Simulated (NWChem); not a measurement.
# Single-point calculation of CH₂AlNO

CH₂AlNO, computed with CAM-B3LYP/def2-SVP, RKS, dispersion D3(BJ) (NWChem 7.3.0).

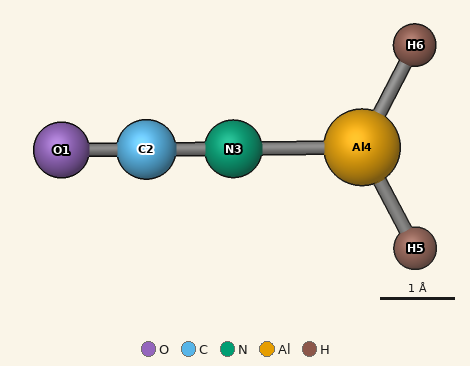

Figure 1. The structure (ball-and-stick view, seen on its broad side; atoms are numbered from 1 in the order of the input). Sticks mark near contacts.

Input
```
start input
title "CH2AlNO"
memory 2200 mb
charge 0

geometry units angstroms noautosym nocenter noautoz
 O     1.695300   -2.136000    0.973980
 C     1.012700   -1.277000    0.580180
 N     0.312600   -0.396200    0.175980
 Al   -0.723100    0.911500   -0.414820
 H    -1.270800    0.796500   -1.887120
 H    -1.026700    2.101200    0.571780
end

basis "ao basis" spherical bse
 O library def2-SVP
 C library def2-SVP
 N library def2-SVP
 Al library def2-SVP
 H library def2-SVP
end

dft
 xc xcamb88 1.00 lyp 0.81 vwn_5 0.19 hfexch 1.00
 cam 0.33 cam_alpha 0.19 cam_beta 0.46
 disp vdw 4
 grid fine
 convergence energy 1e-08
 direct
 iterations 100
 mulliken
 print low
end

task dft energy
```

Machine: 1 thread of Intel Xeon @ 2.90GHz (Ice Lake), 16 GiB of memory available, shared host.

Launched with:
```bash
nwchem input.nw > input.out
```

The program's output
```
Northwest Computational Chemistry Package (NWChem) 7.3.0
             --------------------------------------------------------

           Job information
           ---------------

    nwchem branch   = 7.3.0
    use scalapack   = T
    input           = input.nw
    prefix          = input.
    data base       = ./input.db
    status          = startup
    nproc           =        1

           Memory information
           ------------------

    heap     =     72089600 doubles =      550.0 Mbytes
    stack    =     72089597 doubles =      550.0 Mbytes
    global   =    144179200 doubles =     1100.0 Mbytes (distinct from heap & stack)
    total    =    288358397 doubles =     2200.0 Mbytes
    verify   = yes
    hardfail = no

           Directory information
           ---------------------

  0 permanent = .
  0 scratch   = .

                                NWChem Input Module
                                -------------------

                                      CH2AlNO
                                      -------

 Scaling coordinates for geometry "geometry" by  1.889725989
 (inverse scale =  0.529177249)

                             Geometry "geometry" -> ""
                             -------------------------

 Output coordinates in angstroms (scale by  1.889725989 to convert to a.u.)

  No.       Tag          Charge          X              Y              Z
 ---- ---------------- ---------- -------------- -------------- --------------
    1 O                    8.0000     1.69530000    -2.13600000     0.97398000
    2 C                    6.0000     1.01270000    -1.27700000     0.58018000
    3 N                    7.0000     0.31260000    -0.39620000     0.17598000
    4 Al                  13.0000    -0.72310000     0.91150000    -0.41482000
    5 H                    1.0000    -1.27080000     0.79650000    -1.88712000
    6 H                    1.0000    -1.02670000     2.10120000     0.57178000

      Atomic Mass
      -----------

      O                 15.994910
      C                 12.000000
      N                 14.003070
      Al                26.981540
      H                  1.007825

 Effective nuclear repulsion energy (a.u.)     122.1804672197

            Nuclear Dipole moment (a.u.)
            ----------------------------
        X                 Y               Z
 ---------------- ---------------- ----------------
    19.1410345383   -24.1435171753    10.9543258161

            XYZ format geometry
            -------------------
     6
 geometry
 O                     1.69530000    -2.13600000     0.97398000
 C                     1.01270000    -1.27700000     0.58018000
 N                     0.31260000    -0.39620000     0.17598000
 Al                   -0.72310000     0.91150000    -0.41482000
 H                    -1.27080000     0.79650000    -1.88712000
 H                    -1.02670000     2.10120000     0.57178000

 ==============================================================================
                                internuclear distances
 ------------------------------------------------------------------------------
       center one      |      center two      | atomic units |  angstroms
 ------------------------------------------------------------------------------
    2 C                |   1 O                |     2.20289  |     1.16572
    3 N                |   2 C                |     2.25925  |     1.19554
    4 Al               |   3 N                |     3.34423  |     1.76969
    5 H                |   4 Al               |     2.97646  |     1.57508
    6 H                |   4 Al               |     2.97651  |     1.57510
 ------------------------------------------------------------------------------
                         number of included internuclear distances:          5
 ==============================================================================

 ==============================================================================
                                 internuclear angles
 ------------------------------------------------------------------------------
        center 1       |       center 2       |       center 3       |  degrees
 ------------------------------------------------------------------------------
    1 O                |   2 C                |   3 N                |   179.98
    2 C                |   3 N                |   4 Al               |   179.73
    3 N                |   4 Al               |   5 H                |   117.49
    3 N                |   4 Al               |   6 H                |   117.51
    5 H                |   4 Al               |   6 H                |   125.00
 ------------------------------------------------------------------------------
                            number of included internuclear angles:          5
 ==============================================================================

                      Basis "ao basis" -> "" (spherical)
                      -----
  [basis functions not shown]

 Summary of "ao basis" -> "" (spherical)
 ------------------------------------------------------------------------------
       Tag                 Description            Shells   Functions and Types
 ---------------- ------------------------------  ------  ---------------------
 O                          def2-SVP                 6       14   3s2p1d
 C                          def2-SVP                 6       14   3s2p1d
 N                          def2-SVP                 6       14   3s2p1d
 Al                         def2-SVP                 8       18   4s3p1d
 H                          def2-SVP                 3        5   2s1p

                                 NWChem DFT Module
                                 -----------------

                                      CH2AlNO

  int_init: cando_txs set to always be  F
  Caching 1-el integrals
   Time after variat. SCF:      0.2

     ---------------------------------------------
      Total Density - Mulliken Population Analysis
     ---------------------------------------------

    Atom       Charge   Shell Charges
 -----------   ------   -------------------------------------------------------
    1 O    8     8.55   1.99  1.13  0.64  2.99  1.79  0.02
    2 C    6     5.22   1.99  0.90  0.17  1.51  0.54  0.11
    3 N    7     7.69   1.99  1.07  0.44  2.59  1.58  0.01
    4 Al  13    12.10   2.00  1.99  0.89  0.18  5.93  0.61  0.36  0.13
    5 H    1     1.21   0.71  0.50  0.01
    6 H    1     1.21   0.71  0.50  0.01
   Time prior to 1st pass:      0.2

           Memory utilization after 1st SCF pass:
           Heap Space remaining (MW):       36.99            36985408
          Stack Space remaining (MW):       72.09            72089044

   convergence    iter        energy       DeltaE   RMS-Dens  Diis-err    time
 ---------------- ----- ----------------- --------- --------- ---------  ------
 d= 0,ls=0.0,diis     1   -411.3964363138 -5.34D+02  1.52D-02  7.97D-01     1.8
 d= 0,ls=0.0,diis     2   -411.3875486453  8.89D-03  7.52D-03  1.12D+00     3.3
 d= 0,ls=0.0,diis     3   -411.4868620286 -9.93D-02  1.53D-03  1.81D-02     5.1
 d= 0,ls=0.0,diis     4   -411.4873774125 -5.15D-04  8.46D-04  1.26D-02     6.8
 d= 0,ls=0.0,diis     5   -411.4886155031 -1.24D-03  1.68D-04  3.50D-04     8.6
  Resetting Diis
 d= 0,ls=0.0,diis     6   -411.4886559897 -4.05D-05  4.96D-05  8.59D-06    10.3
 d= 0,ls=0.0,diis     7   -411.4886573716 -1.38D-06  1.98D-05  1.00D-06    12.1
 d= 0,ls=0.0,diis     8   -411.4886574556 -8.40D-08  8.20D-06  7.33D-07    13.8
 d= 0,ls=0.0,diis     9   -411.4886575313 -7.57D-08  2.51D-06  9.76D-08    15.6
 d= 0,ls=0.0,diis    10   -411.4886575416 -1.04D-08  1.93D-06  8.06D-09    17.3
 d= 0,ls=0.0,diis    11   -411.4886575440 -2.34D-09  4.68D-07  1.32D-09    19.0

         Total DFT energy =     -411.488657543967
      One electron energy =     -809.099120590026
           Coulomb energy =      315.675747170509
    Exchange-Corr. energy =      -40.242908234261
 Nuclear repulsion energy =      122.180467219712

    Dispersion correction =       -0.002843109901

 Numeric. integr. density =       36.000000503226

     Total iterative time =     18.8s

     ---------------------------------------------
      Total Density - Mulliken Population Analysis
     ---------------------------------------------

    Atom       Charge   Shell Charges
 -----------   ------   -------------------------------------------------------
    1 O    8     8.12   1.99  1.11  0.56  2.84  1.59  0.02
    2 C    6     5.97   1.99  0.95  0.15  2.00  0.75  0.12
    3 N    7     7.21   1.99  0.99  0.38  2.48  1.36  0.02
    4 Al  13    12.34   2.00  1.98  0.91  0.09  5.92  0.85  0.41  0.18
    5 H    1     1.18   0.71  0.46  0.01
    6 H    1     1.18   0.71  0.46  0.01

     -------------------------------------------
      Total Density - Lowdin Population Analysis
     -------------------------------------------

    Atom       Charge   Shell Charges
 -----------   ------   -------------------------------------------------------
    1 O    8     8.09   1.97  0.91  0.63  2.69  1.84  0.04
    2 C    6     5.88   1.96  0.60  0.26  1.77  1.00  0.27
    3 N    7     7.25   1.97  0.74  0.45  2.30  1.75  0.03
    4 Al  13    12.50   2.00  1.94  0.59  0.30  5.81  0.93  0.63  0.30
    5 H    1     1.14   0.63  0.50  0.01
    6 H    1     1.14   0.63  0.50  0.01

 Task  times  cpu:       19.0s     wall:       19.0s
 Total times  cpu:       19.1s     wall:       19.1s
```

Summary

- outcome: converged
- total energy: −411.488658 hartree
- dispersion energy: −0.002843 hartree
- wall time: 20 s
- peak memory: 0.12 GiB
